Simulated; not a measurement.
## Run report: Ga$_{30}$Ge$_{2}$P$_{32}$, single-point calculation (part 1 of 2)

System: Ga$_{30}$Ge$_{2}$P$_{32}$ (defect cell, 64 atoms in the cell).
Method: DFT, HSE06, PAW, plane waves (unnamed code).

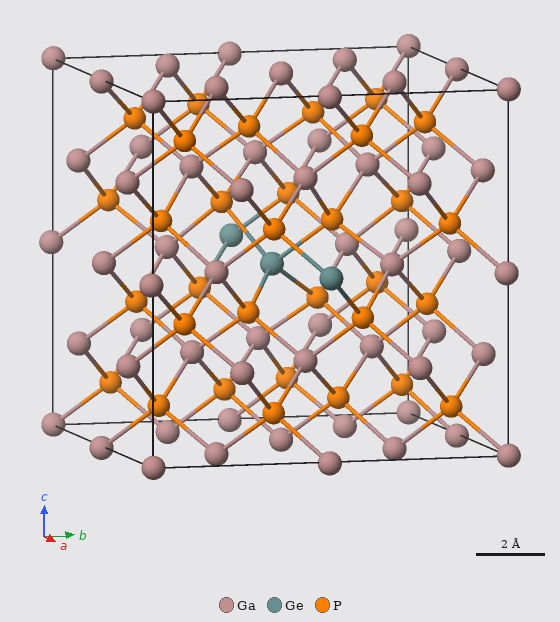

*The structure as given in the input (ball-and-stick view of the cell of the calculation, seen slightly off an axis). An atom can appear more than once, as a periodic image.*

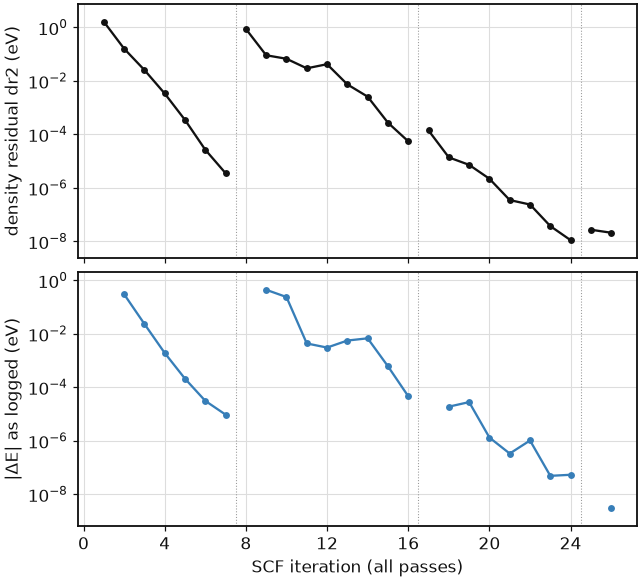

*Convergence of the self-consistent field: density residual dr2 and size of the energy change against the SCF iteration. The run starts with a semilocal functional; after that each stretch between dotted lines is one SCF of the hybrid functional between two exact rebuilds of the exchange operator by the outer loop. Early passes are stopped at a loose threshold.*

The passes take 7, 9, 8 and 2 iterations.

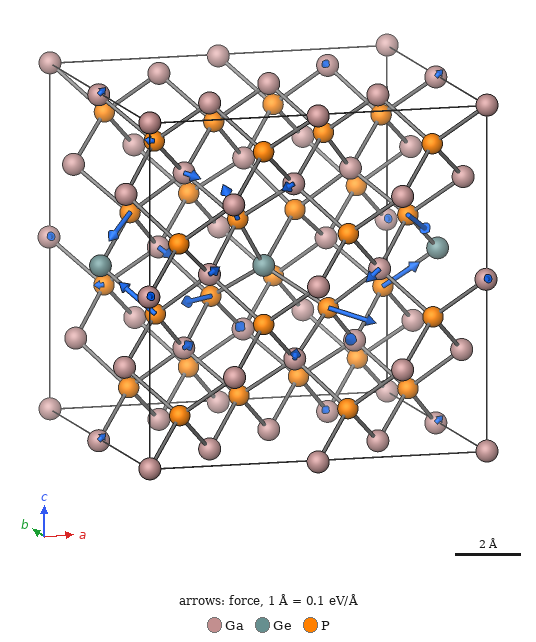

*Forces on the atoms as blue arrows (ball-and-stick view of the cell of the calculation, seen slightly off an axis); the smallest are left out.*

The largest act on P57, P61 (0.16 eV/Å); P46, P55 (0.15 eV/Å); P36, P42, P51 (0.14 eV/Å); Ga10, Ga12, Ga18, Ga21 (0.06 eV/Å), among others. Atoms are counted from 1 in the order of the input and aren't labelled in the picture. 

The input that produced these results follows, with the program's output.

**Input file**
```yaml
crystal:
  lattice:
    - [10.876976, 0.000000, 0.000000]
    - [0.000000, 10.876976, 0.000000]
    - [0.000000, 0.000000, 10.876976]
  atoms:
    - { symbol: Ga, position: [0.000866, 0.001145, 0.000957] }
    - { symbol: Ga, position: [0.996461, 0.996430, 0.498422] }
    - { symbol: Ga, position: [0.996454, 0.498641, 0.996220] }
    - { symbol: Ga, position: [0.498593, 0.996528, 0.996309] }
    - { symbol: Ga, position: [0.501529, 0.002408, 0.500937] }
    - { symbol: Ga, position: [0.501535, 0.501141, 0.002218] }
    - { symbol: Ga, position: [0.252485, 0.252065, 0.002069] }
    - { symbol: Ga, position: [0.251337, 0.249761, 0.506891] }
    - { symbol: Ga, position: [0.249813, 0.751271, 0.001093] }
    - { symbol: Ga, position: [0.249893, 0.757439, 0.498342] }
    - { symbol: Ga, position: [0.750513, 0.248874, 0.000559] }
    - { symbol: Ga, position: [0.755313, 0.247841, 0.497925] }
    - { symbol: Ga, position: [0.749967, 0.750464, 0.998545] }
    - { symbol: Ga, position: [0.744025, 0.745355, 0.501394] }
    - { symbol: Ga, position: [0.252487, 0.002250, 0.251871] }
    - { symbol: Ga, position: [0.249793, 0.001286, 0.751079] }
    - { symbol: Ga, position: [0.251321, 0.507098, 0.249560] }
    - { symbol: Ga, position: [0.249912, 0.498513, 0.757265] }
    - { symbol: Ga, position: [0.750498, 0.000763, 0.248658] }
    - { symbol: Ga, position: [0.749953, 0.998741, 0.750283] }
    - { symbol: Ga, position: [0.755290, 0.498122, 0.247666] }
    - { symbol: Ga, position: [0.744004, 0.501579, 0.745118] }
    - { symbol: Ga, position: [0.999810, 0.251314, 0.251107] }
    - { symbol: Ga, position: [0.003288, 0.248691, 0.751291] }
    - { symbol: Ga, position: [0.003279, 0.751467, 0.248510] }
    - { symbol: Ga, position: [0.996609, 0.751261, 0.751068] }
    - { symbol: Ga, position: [0.504379, 0.249990, 0.249785] }
    - { symbol: Ga, position: [0.501033, 0.248633, 0.756214] }
    - { symbol: Ga, position: [0.501022, 0.756422, 0.248438] }
    - { symbol: Ga, position: [0.499483, 0.745034, 0.744834] }
    - { symbol: Ge, position: [0.002496, 0.501537, 0.501309] }
    - { symbol: Ge, position: [0.480921, 0.481140, 0.480927] }
    - { symbol: P, position: [0.126648, 0.126811, 0.126624] }
    - { symbol: P, position: [0.122553, 0.121831, 0.624070] }
    - { symbol: P, position: [0.122547, 0.624278, 0.121620] }
    - { symbol: P, position: [0.127381, 0.626745, 0.626571] }
    - { symbol: P, position: [0.624083, 0.122318, 0.122112] }
    - { symbol: P, position: [0.627186, 0.127717, 0.626591] }
    - { symbol: P, position: [0.627180, 0.626787, 0.127532] }
    - { symbol: P, position: [0.612644, 0.613247, 0.613037] }
    - { symbol: P, position: [0.376413, 0.376984, 0.128810] }
    - { symbol: P, position: [0.371002, 0.370450, 0.640097] }
    - { symbol: P, position: [0.374827, 0.877112, 0.124533] }
    - { symbol: P, position: [0.375571, 0.877095, 0.626356] }
    - { symbol: P, position: [0.876921, 0.374382, 0.123357] }
    - { symbol: P, position: [0.877142, 0.375650, 0.625282] }
    - { symbol: P, position: [0.875085, 0.874493, 0.124601] }
    - { symbol: P, position: [0.871372, 0.871939, 0.623991] }
    - { symbol: P, position: [0.376424, 0.129005, 0.376774] }
    - { symbol: P, position: [0.374815, 0.124738, 0.876902] }
    - { symbol: P, position: [0.370985, 0.640313, 0.370239] }
    - { symbol: P, position: [0.375587, 0.626543, 0.876894] }
    - { symbol: P, position: [0.876926, 0.123558, 0.374173] }
    - { symbol: P, position: [0.875087, 0.124787, 0.874310] }
    - { symbol: P, position: [0.877100, 0.625491, 0.375455] }
    - { symbol: P, position: [0.871355, 0.624173, 0.871716] }
    - { symbol: P, position: [0.128457, 0.377008, 0.376799] }
    - { symbol: P, position: [0.124521, 0.374620, 0.877399] }
    - { symbol: P, position: [0.124521, 0.877585, 0.374429] }
    - { symbol: P, position: [0.124894, 0.874974, 0.874790] }
    - { symbol: P, position: [0.639023, 0.370077, 0.369899] }
    - { symbol: P, position: [0.626619, 0.375641, 0.876539] }
    - { symbol: P, position: [0.626621, 0.876746, 0.375432] }
    - { symbol: P, position: [0.624089, 0.871514, 0.871330] }
  symmetry: { detect: false }
kpoints:
  mp_grid: { grid: [1, 1, 1], shift: [0.25, 0.25, 0.25] }
hamiltonian:
  xc: hse06
scf:
  occupations: { method: fermi_dirac, width: 0.01 }
output:
  forces: true
  eigenvalues: true
  populations: true
  eigenstates: { kpoints: [[0.25, 0.25, 0.25]], e_range: [-6.0, 6.0], localisation: true }
```

Run as:
```bash
dft run in.yaml --threads 4 --pin off --max-ram 61750MiB --runs-dir r --events-out ev --progress --plain --backend cuda --devices 0, --max-vram 37GiB
```

**The program's output**
```
Pseudopotentials: kind: paw
Functional definition: HSE06
  parameter a = 0.25
  parameter omega = 0.11/bohr
  exchange = pbe_x - a*pbe_x_sr(omega) + a*exact_x_sr(omega)
  correlation = pbe_c
Crystal: 64 atoms, lattice volume = 1286.840 Å³
Basis set: ecut = 420 eV, 25269 PW (Γ), exchange–correlation on 150×150×150 points (8 copies of the dense FFT grid, shifted against one another)
Bands: 353, of which v1, the nominal top of the filled ones, is band 289 counted from 1 (288 counted from 0)
Symmetry: 1 space group operations
k-points: 1
Non-local potential: Ga, projectors of the file, l = 0: 2, l = 1: 2, l = 2: 3, l = 3: 1
Non-local potential: Ge, projectors of the file, l = 0: 2, l = 1: 2, l = 2: 3, l = 3: 1
Non-local potential: P, projectors of the file, l = 0: 2, l = 1: 2, l = 2: 2
PAW form: soft (Blöchl's): semilocal exchange-correlation on the pseudo side does not see the compensation charge
PAW frozen core: Ga, regenerated for the run's functional, and the local potential with it (the file was generated under x = pbe(κ = 0.804, μ = 0.2195149727645171), c = pbe(β = 0.06672455060314922))
PAW frozen core: Ge, regenerated for the run's functional, and the local potential with it (the file was generated under x = pbe(κ = 0.804, μ = 0.2195149727645171), c = pbe(β = 0.06672455060314922))
PAW frozen core: P, regenerated for the run's functional, and the local potential with it (the file was generated under x = pbe(κ = 0.804, μ = 0.2195149727645171), c = pbe(β = 0.06672455060314922))
PAW one-centre angular grid: Ga, 590 points (default); XC on 64 Gauss nodes
PAW one-centre angular grid: Ge, 590 points (default); XC on 64 Gauss nodes
PAW one-centre angular grid: P, 110 points (default); XC on 64 Gauss nodes
Initial density: superposition of atomic densities (neutral atoms: chi_scale 0, normalization atom), corrected by the library's trained network
Initial wavefunctions: pseudopotential atomic-orbital guess
Functional: x = pbe(κ = 0.804, μ = 0.2195149727645171), c = pbe(β = 0.06672455060314922), warm-up for x = pbe(κ = 0.804, μ = 0.2195149727645171) + 0.25 (exact − pbe) at short range (hse, ω = 0.20786987370883472 Å⁻¹), c = pbe(β = 0.06672455060314922); HSE06 as pw.x's `hse` composes it (authors' and Libxc's form: `xc: wpbeh`)
SCF iter   1: F=—  HF=-146286.128747 eV  |F-HF|=—  |Δ(HF+E_count)|=         —  Δρ=5.50e-3  dr2=1.62e0  ethr=1.77e-3  ⟨swp⟩=18.0  Hψ=1563  notcnv=0
preconditioner: auto → none  [insulator: Δε(μ)=0.653 eV  Ē_g=13.698 eV  σ=0.010 eV  W_gap=1.00  n_scr=304 (ndim 8)  ℏωp=24.5 eV  f_vac=0.010  D(μ)=0.00/eV (n_scr^D=0)]
iter 2 solved again at ethr=2.65e-5 eV; its pass at ethr=2.81e-4 eV (dr2=1.53e-1 eV) is discarded
SCF iter   2: F=—  HF=-146285.830059 eV  |F-HF|=—  |Δ(HF+E_count)|=   2.99e-1  Δρ=2.03e-3  dr2=1.59e-1  ethr=2.65e-5  ⟨swp⟩=7.0  Hψ=1858  notcnv=0  defer=21
SCF iter   3: F=—  HF=-146285.806908 eV  |F-HF|=—  |Δ(HF+E_count)|=   2.32e-2  Δρ=9.77e-4  dr2=2.53e-2  ethr=2.65e-5  ⟨swp⟩=20.0  Hψ=1024  notcnv=5  defer=1
SCF iter   4: F=—  HF=-146285.805007 eV  |F-HF|=—  |Δ(HF+E_count)|=   1.90e-3  Δρ=4.31e-4  dr2=3.34e-3  ethr=4.38e-6  ⟨swp⟩=10.0  Hψ=854  notcnv=0  defer=9
SCF iter   5: F=—  HF=-146285.805214 eV  |F-HF|=—  |Δ(HF+E_count)|=   2.07e-4  Δρ=1.35e-4  dr2=3.43e-4  ethr=5.78e-7  ⟨swp⟩=8.0  Hψ=973  notcnv=0  defer=10
SCF iter   6: F=—  HF=-146285.805245 eV  |F-HF|=—  |Δ(HF+E_count)|=   3.07e-5  Δρ=4.21e-5  dr2=2.63e-5  ethr=5.94e-8  ⟨swp⟩=6.0  Hψ=945  notcnv=0  defer=7
SCF iter   7: F=-146285.805254 eV  HF=-146285.805254 eV  |F-HF|=5.17e-7  |Δ(HF+E_count)|=   9.37e-6  Δρ=1.44e-5  dr2=3.49e-6  ethr=4.55e-9  ⟨swp⟩=7.0  Hψ=803  notcnv=0  defer=1
SCF 1 stopped early in 7 iterations: F = -146285.805254 eV  dr2 = 3.49e-6
  greatest PAW one-centre occupation: 0.998 electrons in one spin orbital (limit 2), on the Ge atom at site 31 (counted from 0), in its partial waves of l = 2
Initial density: handed on by an earlier stage of this run
Initial wavefunctions: those handed on with the density
Functional: x = pbe(κ = 0.804, μ = 0.2195149727645171) + 0.25 (exact − pbe) at short range (hse, ω = 0.20786987370883472 Å⁻¹), c = pbe(β = 0.06672455060314922); HSE06 as pw.x's `hse` composes it (authors' and Libxc's form: `xc: wpbeh`)
Exchange kernel: α = 0.2500, screened, ω = 0.2079 Å⁻¹, Wigner–Seitz truncation, v(0) = 943.5736 eV·Å³, q-mesh 1×1×1, nearest image of the exchange supercell L = 10.88 Å, pair-density grid 48×48×48, without the augmentation charges, whose exchange is taken in its separable form (sized by the pseudopotential files, 75×75×75 at the most)
Frozen-core exchange: fock
SCF iter   1: F=—  HF=-146320.438539 eV  |F-HF|=—  |Δ(HF+E_count)|=         —  Δρ=1.28e-2  dr2=8.68e-1  ethr=6.04e-9  ⟨swp⟩=18.0  Hψ=2807  notcnv=0
preconditioner: auto → none  [insulator: Δε(μ)=0.603 eV  Ē_g=16.341 eV  σ=0.010 eV  W_gap=1.00  n_scr=304 (ndim 8)  ℏωp=24.5 eV  f_vac=0.006  D(μ)=0.00/eV (n_scr^D=0)]
SCF iter   2: F=—  HF=-146320.000255 eV  |F-HF|=—  |Δ(HF+E_count)|=   4.38e-1  Δρ=2.58e-3  dr2=8.99e-2  ethr=6.04e-9  ⟨swp⟩=6.0  Hψ=1995  notcnv=0
SCF iter   3: F=—  HF=-146320.235109 eV  |F-HF|=—  |Δ(HF+E_count)|=   2.35e-1  Δρ=3.20e-3  dr2=6.65e-2  ethr=6.04e-9  ⟨swp⟩=6.0  Hψ=1834  notcnv=0
SCF iter   4: F=—  HF=-146320.230796 eV  |F-HF|=—  |Δ(HF+E_count)|=   4.31e-3  Δρ=1.30e-3  dr2=2.92e-2  ethr=6.04e-9  ⟨swp⟩=6.0  Hψ=1735  notcnv=0
SCF iter   5: F=—  HF=-146320.233813 eV  |F-HF|=—  |Δ(HF+E_count)|=   3.02e-3  Δρ=7.29e-4  dr2=4.16e-2  ethr=6.04e-9  ⟨swp⟩=6.0  Hψ=1688  notcnv=0
SCF iter   6: F=—  HF=-146320.228280 eV  |F-HF|=—  |Δ(HF+E_count)|=   5.53e-3  Δρ=3.46e-4  dr2=7.31e-3  ethr=6.04e-9  ⟨swp⟩=5.0  Hψ=1466  notcnv=0
SCF iter   7: F=—  HF=-146320.234977 eV  |F-HF|=—  |Δ(HF+E_count)|=   6.70e-3  Δρ=3.40e-4  dr2=2.54e-3  ethr=6.04e-9  ⟨swp⟩=6.0  Hψ=1476  notcnv=0
SCF iter   8: F=—  HF=-146320.234375 eV  |F-HF|=—  |Δ(HF+E_count)|=   6.02e-4  Δρ=8.25e-5  dr2=2.70e-4  ethr=6.04e-9  ⟨swp⟩=5.0  Hψ=1184  notcnv=0
SCF iter   9: F=-146320.234323 eV  HF=-146320.234329 eV  |F-HF|=6.61e-6  |Δ(HF+E_count)|=   4.57e-5  Δρ=2.35e-5  dr2=5.44e-5  ethr=6.04e-9  ⟨swp⟩=4.0  Hψ=953  notcnv=0
SCF 2 stopped early in 9 iterations: F = -146320.234323 eV  dr2 = 5.44e-5
  Residual-converged pass: ⟨swp⟩=4.0  Hψ=939  notcnv=0  max |occ|·‖R‖ = 6.0e-6 eV (tolerance 6.7e-6 eV)  dr2=5.44e-5  dr2_onsite=4.52e-7  max |Δocc| = 2.1e-18
hybrid outer 1: dexx = +2.846e-1 eV, tail = 7.37e-4 eV
```

The HSE06 single point behind this (64 atoms in its input) took 53 s of wall time on one NVIDIA H100 GPU, with 4 threads of AMD EPYC 7R13. The host was shared, and the unnamed code was a development build.
